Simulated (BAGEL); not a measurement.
# SiH2BrClO (SMILES O[SiH](Cl)Br) at 4 levels

Wanted: a comparison of 4 runs (HF/3-21G, HF/6-31G*, B3LYP/cc-pVDZ, PBE0/cc-pVDZ) of SiH2BrClO. 

Program for the calculation: BAGEL 1.2.2.

33 further runs of the same task are left out: 3 that didn't finish, 30 set aside as unsound or not needed.

### 1 The structure to begin with

SiH2BrClO has 6 atoms, charge 0, and is taken as a singlet. SMILES: `O[SiH](Cl)Br`. The O1–H5 distance was set to 1.439 Å, away from the relaxed value. At this shape a bond of the SMILES string is far longer than usual.

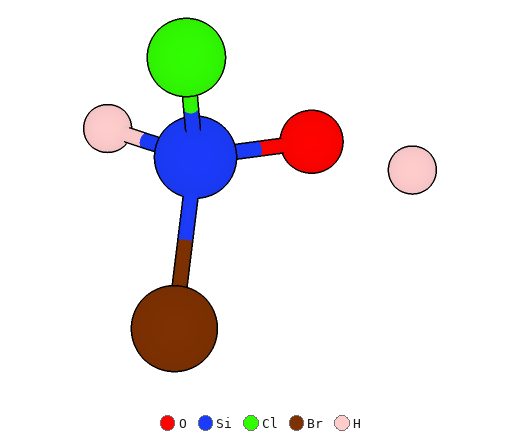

Viewed from a chosen angle; oxygen red, silicon blue, chlorine green, bromine brown, hydrogen pink.

### 2 A single-point energy at HF/3-21G (density fitting with qzvpp-jkfit) (run 1)

The input, input.json:

```json
{ "bagel": [

{
  "title": "molecule",
  "basis": "3-21g",
  "df_basis": "qzvpp-jkfit",
  "angstrom": true,
  "geometry": [
    { "atom": "O", "xyz": [       0.897040,       0.887014,       0.185624 ] },
    { "atom": "Si", "xyz": [       0.188440,      -0.494386,       0.654324 ] },
    { "atom": "Cl", "xyz": [       0.470440,      -1.977686,      -0.719876 ] },
    { "atom": "Br", "xyz": [      -1.989060,      -0.223086,       0.911124 ] },
    { "atom": "H", "xyz": [       0.440300,       1.539800,      -1.012700 ] },
    { "atom": "H", "xyz": [       0.796140,      -0.883586,       1.932424 ] }
  ]
},

{
  "title": "hf"
},

{
  "title": "print",
  "file": "orbitals.molden",
  "orbitals": true
}

]}
```

Launch:

```console
$ BAGEL_NUM_THREADS=1 BAGEL input.json > input.out
```

Log:

```text
* using 1 threads per process

  ===============================================================
  ===============================================================

  *** Geometry ***

  { "atom" : "O", "xyz" : [      1.695160,      1.676214,      0.350779 ] },
  { "atom" : "Si", "xyz" : [      0.356100,     -0.934254,      1.236493 ] },
  { "atom" : "Cl", "xyz" : [      0.889003,     -3.737285,     -1.360368 ] },
  { "atom" : "Br", "xyz" : [     -3.758779,     -0.421571,      1.721775 ] },
  { "atom" : "H", "xyz" : [      0.832046,      2.909800,     -1.913726 ] },
  { "atom" : "H", "xyz" : [      1.504487,     -1.669736,      3.651752 ] },

  Number of auxiliary basis functions:      635

  Since a DF basis is specified, we compute 2- and 3-index integrals:
    o Being stored without compression. Storage requirement is 0.019 GB

  Number of basis functions:       61
  Number of electrons      :       76

    * METHOD: MOLECULE                             0.36

  *** RHF ***

  === Nuclear Repulsion ===
   407.2582830933

      * DIIS with orbital gradients will be used.

  === RHF iteration (3-21g) ===
      0      -3380.20753067          0.02070239           0.12
      1      -3380.30093599          0.01545171           0.11
      2      -3380.36563154          0.00165152           0.11
[... 10 lines of this table left out ...]
     13      -3380.36751825          0.00000001           0.11
    * SCF iteration converged.

    * Permanent dipole moment:
           (   -0.122825,    -0.734290,     0.164983) a.u.

    * METHOD: HF                                   1.74

    * METHOD: PRINT                                0.01

  ===============================================================
```

Run time: 2.2 s. Hardware: 1 thread of Arm Neoverse V1, shared host; peak memory 0.13 GiB.

### 3 The energy at HF/6-31G(d) (density fitting with qzvpp-jkfit, spherical functions) (run 2)

The input, hf.json:

```json
{ "bagel": [

{
  "title": "molecule",
  "basis": "6-31gs.json",
  "df_basis": "qzvpp-jkfit",
  "angstrom": true,
  "geometry": [
    { "atom": "O", "xyz": [       0.897040,       0.887014,       0.185624 ] },
    { "atom": "Si", "xyz": [       0.188440,      -0.494386,       0.654324 ] },
    { "atom": "Cl", "xyz": [       0.470440,      -1.977686,      -0.719876 ] },
    { "atom": "Br", "xyz": [      -1.989060,      -0.223086,       0.911124 ] },
    { "atom": "H", "xyz": [       0.440300,       1.539800,      -1.012700 ] },
    { "atom": "H", "xyz": [       0.796140,      -0.883586,       1.932424 ] }
  ]
},

{ "title": "hf" },

{ "title": "print", "file": "orbitals.molden", "orbitals": true }

]}
```

The basis set 6-31G* is read from a file made from the Basis Set Exchange's data (not shown).

Launch:

```console
$ BAGEL_NUM_THREADS=1 BAGEL hf.json > hf.out
```

Log:

```text
* using 1 threads per process

  ===============================================================
  ===============================================================

  *** Geometry ***

  { "atom" : "O", "xyz" : [      1.695160,      1.676214,      0.350779 ] },
  { "atom" : "Si", "xyz" : [      0.356100,     -0.934254,      1.236493 ] },
  { "atom" : "Cl", "xyz" : [      0.889003,     -3.737285,     -1.360368 ] },
  { "atom" : "Br", "xyz" : [     -3.758779,     -0.421571,      1.721775 ] },
  { "atom" : "H", "xyz" : [      0.832046,      2.909800,     -1.913726 ] },
  { "atom" : "H", "xyz" : [      1.504487,     -1.669736,      3.651752 ] },

  Number of auxiliary basis functions:      635

  Since a DF basis is specified, we compute 2- and 3-index integrals:
    o Being stored without compression. Storage requirement is 0.038 GB

  Number of basis functions:       86
  Number of electrons      :       76

    * METHOD: MOLECULE                             0.50

  *** RHF ***

  === Nuclear Repulsion ===
   407.2582830933

      * DIIS with orbital gradients will be used.

  === RHF iteration (6-31gs.json) ===
      0      -3396.35281167          0.01815192           0.17
      1      -3396.45319822          0.01427507           0.15
      2      -3396.56382498          0.00150799           0.16
[... 11 lines of this table left out ...]
     14      -3396.56642912          0.00000001           0.16
    * SCF iteration converged.

    * Permanent dipole moment:
           (   -0.111431,    -0.605236,     0.383379) a.u.

    * METHOD: HF                                   2.78

    * METHOD: PRINT                                0.02

  ===============================================================
```

Wall time 3.6 s (1 thread of Arm Neoverse V1, shared host); peak memory 0.17 GiB.

### 4 A single-point energy at B3LYP/cc-pVDZ (density fitting with qzvpp-jkfit) (run 3)

The input, job.json:

```json
{ "bagel" : [

{
  "title" : "molecule",
  "basis" : "cc-pvdz.json",
  "df_basis" : "qzvpp-jkfit",
  "angstrom" : "true",
  "geometry" : [
    { "atom" : "O", "xyz" : [    0.897040,    0.887014,    0.185624 ] },
    { "atom" : "Si", "xyz" : [    0.188440,   -0.494386,    0.654324 ] },
    { "atom" : "Cl", "xyz" : [    0.470440,   -1.977686,   -0.719876 ] },
    { "atom" : "Br", "xyz" : [   -1.989060,   -0.223086,    0.911124 ] },
    { "atom" : "H", "xyz" : [    0.440300,    1.539800,   -1.012700 ] },
    { "atom" : "H", "xyz" : [    0.796140,   -0.883586,    1.932424 ] }
  ]
},
{ "title" : "ks", "xc_func" : "b3lyp" },
{ "title" : "print", "file" : "orbitals.molden", "orbitals" : "true" }

]}
```

The basis set cc-pVDZ is read from a file made from the Basis Set Exchange's data (not shown).

Launch:

```console
$ BAGEL_NUM_THREADS=1 BAGEL job.json > job.out
```

Log:

```text
* using 1 threads per process

  ===============================================================
  ===============================================================

  *** Geometry ***

[... 19 lines left out ...]
    * Removing 10532 points whose weight is below 1.00e-10
[... 2 lines left out ...]
  === Nuclear Repulsion ===
   407.2582830933

       - DIIS with orbital gradients will be used.

  === KS iteration (b3lyp / cc-pvdz.json) ===
      0      -3341.73396611          0.10906615           0.48
      1      -3005.56252089          0.29039346           0.44
      2      -3284.40178804          0.07295371           0.44
[... 23 lines of this table left out ...]
     26      -3400.36187140          0.00000001           0.44
    * SCF iteration converged.

    * Permanent dipole moment:
           (   -0.079008,    -0.521917,     0.362299) a.u.

    * METHOD: KS                                  12.48

    * METHOD: PRINT                                0.02

  ===============================================================
```

Wall time 13 s (1 thread of Arm Neoverse V1, shared host); peak memory 0.4 GiB.

### 5 A single-point energy at PBE0/cc-pVDZ (density fitting with qzvpp-jkfit) (run 4)

The input, input.json:

```json
{ "bagel" : [

{
  "title" : "molecule",
  "basis" : "cc-pvdz.json",
  "df_basis" : "qzvpp-jkfit",
  "angstrom" : "true",
  "geometry" : [
    { "atom" : "O", "xyz" : [       0.897040,       0.887014,       0.185624 ] },
    { "atom" : "Si", "xyz" : [       0.188440,      -0.494386,       0.654324 ] },
    { "atom" : "Cl", "xyz" : [       0.470440,      -1.977686,      -0.719876 ] },
    { "atom" : "Br", "xyz" : [      -1.989060,      -0.223086,       0.911124 ] },
    { "atom" : "H", "xyz" : [       0.440300,       1.539800,      -1.012700 ] },
    { "atom" : "H", "xyz" : [       0.796140,      -0.883586,       1.932424 ] }
  ]
},

{ "title" : "ks", "xc_func" : "pbe0" },

{ "title" : "print", "file" : "orbitals.molden", "orbitals" : "true" }

]}
```

The basis set cc-pVDZ is read from a file made from the Basis Set Exchange's data (not shown).

Launch:

```console
$ BAGEL_NUM_THREADS=1 BAGEL input.json > input.out
```

Log:

```text
* using 1 threads per process

  ===============================================================
  ===============================================================

  *** Geometry ***

[... 19 lines left out ...]
    * Removing 10532 points whose weight is below 1.00e-10
[... 2 lines left out ...]
  === Nuclear Repulsion ===
   407.2582830933

       - DIIS with orbital gradients will be used.

  === KS iteration (pbe0 / cc-pvdz.json) ===
      0      -3341.17839283          0.10880883           0.47
      1      -3014.58547685          0.26786098           0.44
      2      -3247.92394255          0.09675410           0.44
[... 18 lines of this table left out ...]
     21      -3399.65331342          0.00000001           0.44
    * SCF iteration converged.

    * Permanent dipole moment:
           (   -0.088437,    -0.550313,     0.382751) a.u.

    * METHOD: KS                                  10.11

    * METHOD: PRINT                                0.02

  ===============================================================
```

Run time: 11 s. Hardware: 1 thread of Arm Neoverse V1, shared host; peak memory 0.4 GiB.

### 6 All runs side by side

| run | level | energy (Eh) | dipole moment (D) | HOMO energy (eV) | LUMO energy (eV) | wall time |
| --- | --- | --- | --- | --- | --- | --- |
| 1 | HF/3-21G (density fitting with qzvpp-jkfit) | -3380.367518 | 1.94 | -11.71 | 1.55 | 2.2 s |
| 2 | HF/6-31G* (density fitting with qzvpp-jkfit, spherical functions) | -3396.566429 | 1.84 | -11.66 | 1.17 | 3.6 s |
| 3 | B3LYP/cc-pVDZ (density fitting with qzvpp-jkfit) | -3400.361871 | 1.63 | -8.12 | -3.00 | 13 s |
| 4 | PBE0/cc-pVDZ (density fitting with qzvpp-jkfit) | -3399.653313 | 1.72 | -8.46 | -2.70 | 11 s |

### 7 What came out

| quantity | value |
| --- | --- |
| run 4: total energy | -3399.65331 Eh |
| run 4: dipole moment | 1.72 D |
| run 4: HOMO energy | -8.46 eV |
| run 4: LUMO energy | -2.70 eV |
| run 4: HOMO–LUMO gap | 5.76 eV |

In words: The dipole moment (its size) runs from 1.63 D (B3LYP/cc-pVDZ) to 1.94 D (HF/3-21G). The two ends differ in method and basis. The HOMO–LUMO gap runs from 5.12 eV (B3LYP/cc-pVDZ) to 13.26 eV (HF/3-21G). Totals of different functionals can't be ranked against each other. All runs together took 30 s, the longest 13 s.
